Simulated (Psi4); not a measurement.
**UMP2/6-311+G(d,p) run of C3H7 (methylethyl)**

What is the vertical electron affinity of C3H7 (methylethyl) at UMP2/6-311+G**? 

The calculation is run with Psi4 1.11.

1 further run of the same task is left out (set aside as unsound or not needed).

## Step 1: The molecule

C3H7 has 10 atoms, charge 0, and is taken as a doublet. As SMILES, `C[CH]C`. The coordinates come from a PBE0-D4/def2-TZVP relaxation.

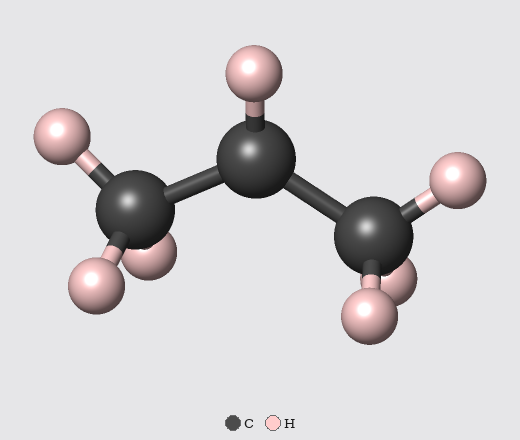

Viewed from a chosen angle; carbon dark grey, hydrogen pink.

## Step 2: A single-point energy at UMP2/6-311+G(d,p)

Input file c3h7.json:

```json
{
 "schema_name": "qcschema_input",
 "schema_version": 1,
 "molecule": {
  "schema_name": "qcschema_molecule",
  "schema_version": 2,
  "symbols": ["C", "C", "C", "H", "H", "H", "H", "H", "H", "H"],
  "geometry": [-1.26762828, 1.46397083, -1.49118288, 0.79746442, -0.28345892, -0.77459874, 0.87399833, -1.43524699, 1.77483078, -3.12258345, 0.68918312, -0.98964957, -1.27046287, 1.87763188, -3.51224498, -1.12136348, 3.28736757, -0.49605311, 2.45928958, -0.3994881, -1.9672049, -0.96508313, -2.23157758, 2.30093053, 2.28430094, -2.9345557, 1.90937928, 1.33206795, -0.03401507, 3.24579359],
  "molecular_charge": 0,
  "molecular_multiplicity": 2,
  "fix_symmetry": "c1"
 },
 "driver": "energy",
 "model": {
  "method": "mp2",
  "basis": "6-311+G**"
 },
 "keywords": {
  "reference": "uhf",
  "puream": true,
  "e_convergence": 1e-09,
  "d_convergence": 1e-08,
  "scf_type": "pk",
  "num_frozen_docc": 3,
  "mp2_type": "conv",
  "maxiter": 200
 }
}
```

On the command line:

```sh
$ psi4 --qcschema c3h7.json -n 1 --memory 1600MB
```

stdout:

```text
[...]
  Running in c1 symmetry.
[...]
  Nuclear repulsion =   75.722075162325197
[...]
  Multiplicity = 2
[...]
  Nalpha       = 13
  Nbeta        = 12
[...]
    Number of basis functions: 108
[...]
   @UHF iter   1:  -117.50762694779635   -5.69819e-01   4.46337e-03 DIIS/ADIIS
[...]
   @UHF iter  14:  -117.66754631067936   -4.13536e-12   5.74300e-09 DIIS
[...]
   @S^2 Observed:                7.642566389E-01
[...]
    Orbital Energies [Eh]
    ---------------------
    Alpha Occupied:
       1A    -11.225203     2A    -11.214010     3A    -11.213970
       4A     -1.066989     5A     -0.936720     6A     -0.789854
       7A     -0.620712     8A     -0.600357     9A     -0.565512
      10A     -0.535726    11A     -0.499007    12A     -0.491991
      13A     -0.323874
    Alpha Virtual:
      14A      0.073638    15A      0.088756    16A      0.093673
      17A      0.104461    18A      0.123960    19A      0.129460
      20A      0.134834    21A      0.156634    22A      0.161353
      23A      0.182789    24A      0.196519    25A      0.198352
[...]
  @UHF Final Energy:  -117.66754631067936
   => Energetics <=
    Nuclear Repulsion Energy =             75.7220751623251971
    One-Electron Energy =                -307.1230876384896078
    Two-Electron Energy =                 113.7334661654850407
    Total Energy =                       -117.6675463106793558
  UHF NO Occupations:
  HONO-2 :   11  A 1.9988303
  HONO-1 :   12  A 1.9963483
[...]
 Multipole Moments:
 ------------------------------------------------------------------------------------
     Multipole            Electronic (a.u.)      Nuclear  (a.u.)        Total (a.u.)
 ------------------------------------------------------------------------------------
 L = 1.  Multiply by 2.5417464519 to convert [e a0] to [Debye]
 Dipole X            :          0.5746224           -0.5583694            0.0162530
 Dipole Y            :         -0.2983967            0.3521359            0.0537392
 Dipole Z            :         -0.6417596            0.6788225            0.0370629
 Magnitude           :                                                    0.0672734
[...]
	SCS-MP2 Total Energy (a.u.)        :  -118.10672997035641
	SOS-MP2 Total Energy (a.u.)        :  -118.07461093773175
	SCSN-MP2 Total Energy (a.u.)       :  -117.83713480293753
[...]
	SOS-PI-MP2 Total Energy (a.u.)     :  -118.14245504224048
[...]
	MP2 Total Energy (a.u.)            :  -118.10312393109697
[...]
```

The result, in JSON:

```text
{
 "driver": "energy",
 "model": {
  "method": "mp2",
  "basis": "6-311+G**"
 },
 "success": true,
 "return_result": -118.10312393109697,
 "properties": {
  "calcinfo_nbasis": 108,
  "calcinfo_nmo": 108,
  "calcinfo_nalpha": 13,
  "calcinfo_nbeta": 12,
  "calcinfo_natom": 10,
  "nuclear_repulsion_energy": 75.7220751623252,
  "return_energy": -118.10312393109697,
  "scf_one_electron_energy": -307.1230876384896,
  "scf_two_electron_energy": 113.73346616548504,
  "scf_dipole_moment": [0.016253045137005095, 0.05373917657659072, 0.03706285932478948],
  "scf_total_energy": -117.66754631067936,
  "scf_iterations": 14,
  "mp2_same_spin_correlation_energy": -0.09635709787396245,
  "mp2_opposite_spin_correlation_energy": -0.3392205225436603,
  "mp2_singles_energy": 0.0,
  "mp2_doubles_energy": -0.4355776204176227,
  "mp2_correlation_energy": -0.43557762041761805,
  "mp2_total_energy": -118.10312393109697
 }
}
```

Wall time 16 s (1 thread of AMD EPYC 7R43 (Zen 3), shared host); peak memory 0.73 GiB.

## Step 3: The singlet anion, same level

Input file c3h7.xyz:

```xyz
10
C3H7
C     -0.670800     0.774700    -0.789100
C      0.422000    -0.150000    -0.409900
C      0.462500    -0.759500     0.939200
H     -1.652400     0.364700    -0.523700
H     -0.672300     0.993600    -1.858600
H     -0.593400     1.739600    -0.262500
H      1.301400    -0.211400    -1.041000
H     -0.510700    -1.180900     1.217600
H      1.208800    -1.552900     1.010400
H      0.704900    -0.018000     1.717600
```

Input file run_ase.py:

```python
import numpy as np
from ase.calculators.psi4 import Psi4
from ase.io import read

a = read('c3h7.xyz')
calc = Psi4(atoms=a, method='mp2', basis='6-311+G**', memory='1600MB', num_threads=1, charge=-1, multiplicity=1, label='psi4-calc', reference='rhf')
calc.psi4.set_options({'puream': True, 'e_convergence': 1e-09, 'd_convergence': 1e-08, 'scf_type': 'pk', 'num_frozen_docc': 3, 'mp2_type': 'conv'})
a.calc = calc

print(f'energy: {a.get_potential_energy():.6f} eV')
```

On the command line:

```sh
$ python run_ase.py
```

psi4-calc.dat:

```text
[...]
  Running in c1 symmetry.
[...]
  Nuclear repulsion =   75.722075135983431
[...]
  Multiplicity = 1
[...]
  Nalpha       = 13
  Nbeta        = 13
[...]
    Number of basis functions: 108
[...]
   @RHF iter   1:  -117.26729920708496   -3.29491e-01   6.60374e-03 ADIIS/DIIS
[...]
   @RHF iter  15:  -117.58194553271653   -5.72697e-12   4.37192e-09 DIIS
[...]
    Orbital Energies [Eh]
    ---------------------
    Doubly Occupied:
       1A    -11.009675     2A    -11.009662     3A    -10.925303
       4A     -0.809544     5A     -0.719479     6A     -0.530296
       7A     -0.391856     8A     -0.363174     9A     -0.342638
      10A     -0.319487    11A     -0.270478    12A     -0.251562
      13A      0.021285
[...]
  @RHF Final Energy:  -117.58194553271653
   => Energetics <=
    Nuclear Repulsion Energy =             75.7220751359834310
    One-Electron Energy =                -312.7643043036297854
    Two-Electron Energy =                 119.4602836349298229
    Total Energy =                       -117.5819455327165315
[...]
 Multipole Moments:
 ------------------------------------------------------------------------------------
     Multipole            Electronic (a.u.)      Nuclear  (a.u.)        Total (a.u.)
 ------------------------------------------------------------------------------------
 L = 1.  Multiply by 2.5417464519 to convert [e a0] to [Debye]
 Dipole X            :          0.1866676           -0.5583694           -0.3717017
 Dipole Y            :         -0.0865735            0.3521359            0.2655624
 Dipole Z            :         -0.1993713            0.6788225            0.4794512
 Magnitude           :                                                    0.6622379
[...]
	SCS-MP2 Total Energy (a.u.)        :  -118.06997106641914
	SOS-MP2 Total Energy (a.u.)        :  -118.03286747539583
	SCSN-MP2 Total Energy (a.u.)       :  -117.77785249331964
[...]
	SOS-PI-MP2 Total Energy (a.u.)     :  -118.10802113250904
[...]
	MP2 Total Energy (a.u.)            :  -118.06902459135256
[...]
```

Standard output:

```text
energy: -3212.821806 eV
```

It took 14 s on 1 thread of AMD EPYC 7R43 (Zen 3), shared host; peak memory 0.74 GiB.

## Step 4: Results

Level: UMP2/6-311+G**, 3 core orbitals frozen.

```
                                                                quantity          value
                                              doublet C3H7: total energy  -118.10312 Eh
doublet C3H7: HOMO energy (Hartree–Fock orbitals) (highest over α and β)       -8.81 eV
 doublet C3H7: LUMO energy (Hartree–Fock orbitals) (lowest over α and β)        2.00 eV
               doublet C3H7: correlation energy (3 core orbitals frozen)     -435.6 mEh
                         doublet C3H7: ⟨S²⟩ of the reference determinant          0.764
                                             singlet anion: total energy  -118.06902 Eh
                      singlet anion: HOMO energy (Hartree–Fock orbitals)        0.58 eV
                      singlet anion: LUMO energy (Hartree–Fock orbitals)        5.77 eV
    singlet anion: HOMO–LUMO gap (to an unbound level, set by the basis)        5.19 eV
              singlet anion: correlation energy (3 core orbitals frozen)     -487.1 mEh
                       vertical electron affinity (to the singlet anion)      -0.928 eV
```

The anion lies 0.93 eV (89.5 kJ/mol) above the neutral: the electron isn't bound at this level, and such a value depends on the basis. The HOMO (singlet anion) lies at positive energy, 0.58 eV: the electron is unbound at this level or held by a compact basis; values depend on the basis.
